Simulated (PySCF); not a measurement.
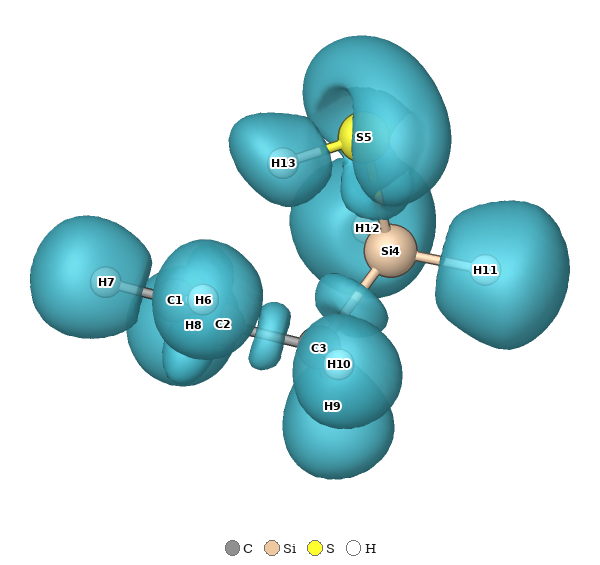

Figure 1: C$_{3}$H$_{8}$SSi (SMILES C=CC[SiH2]S). Isosurface of the electron localisation function at 0.8 (cyan), seen at a tilt. Only the valence region is drawn (cores and ρ < 0.01 e/Å³ removed).

Geometry: GFN2-xTB.

Computed with PBE0/pcSseg-1, SCF density, gas phase, non-relativistic in PySCF.

Input

```
{"job": {"kind": "nmr", "xc": "PBE0", "basis": "pcSseg-1"}, "charge": 0, "multiplicity": 1}
C     -1.128869     1.511789     0.602406
C     -1.144480     0.331904     0.005167
C     -0.416198    -0.868034     0.496719
Si     1.183895    -1.153136    -0.509414
S      2.405180     0.601790    -0.311447
H     -0.613474     1.666721     1.537348
H     -1.648799     2.363533     0.198706
H     -1.676763     0.204023    -0.928653
H     -1.045467    -1.752082     0.400649
H     -0.165651    -0.748102     1.551697
H      1.966076    -2.250629     0.039567
H      0.876460    -1.341014    -1.924460
H      1.403701     1.433723    -0.054605
```

Run with:

```sh
OMP_NUM_THREADS=1 python probes_run.py task.json out
```

### Identify the bonds, lone pairs and shells in this picture.

The surface consists of two regions between bonded C–C atoms (shared pairs), one region between bonded C–Si atoms (shared pairs), eight regions around hydrogen nuclei and one region on S in which the atom's valence shell and bonds are merged.

Values along some short contacts:
C–C (1.32 Å): the ELF peaks at about 0.90 between the atoms; a short, multiple covalent bond. C–Si (1.91 Å): the ELF peaks at about 0.95 between the atoms, as expected for a shared electron pair.

Time and hardware: the PBE0/pcSseg-1 NMR shielding run behind this (13 atoms in its input) took 32 s (wall time) on one thread of Arm Neoverse N1, with a peak memory of 0.69 GiB. The host was shared with other jobs, which can slow a run.
